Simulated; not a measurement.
# Transmission over the surface Brillouin zone: Ta(100) / three layers of Li(100) / Ta(100)

Electrons pass Ta(100) / three layers of Li(100) / Ta(100) along the stacking direction (PBEsol). Each point is one wave vector in the plane, which is kept on the way through; one spin is counted, at 0.01 eV from the Fermi level. The mesh has 22 × 22 points. All parts share one lattice in the plane, so those that would have another are stretched or squeezed there. The atoms stand where they were built, without relaxation. Spin–orbit coupling is left out.

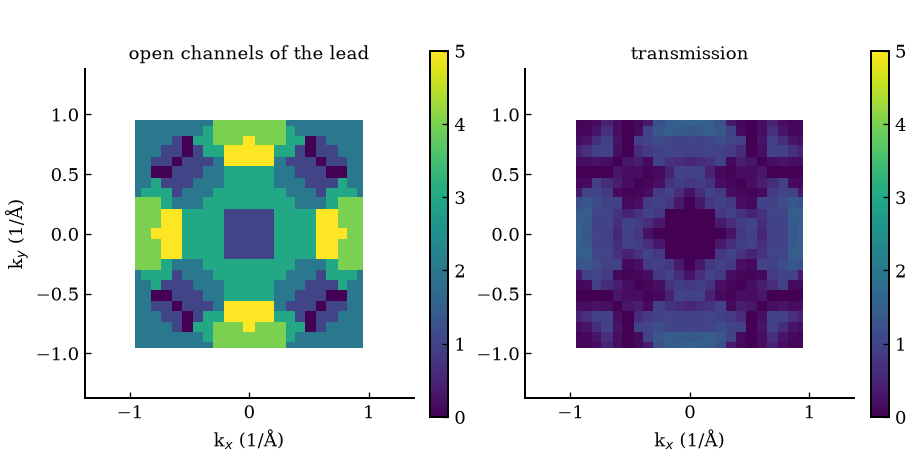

Averaged over the zone the lead offers 2.55 channels a cell and 0.59 passes, 23 %. Over 4 % of the zone the lead has no channel at this energy, so nothing can pass there.

Unless a measurement is named, the values are calculated.

The run (SCF and transmission, PBEsol, Li3Ta10, 13 atoms, k-mesh 11×11×2, cutoff 420 eV) took 6.1 min on 4 threads of Arm Neoverse V2, shared host.
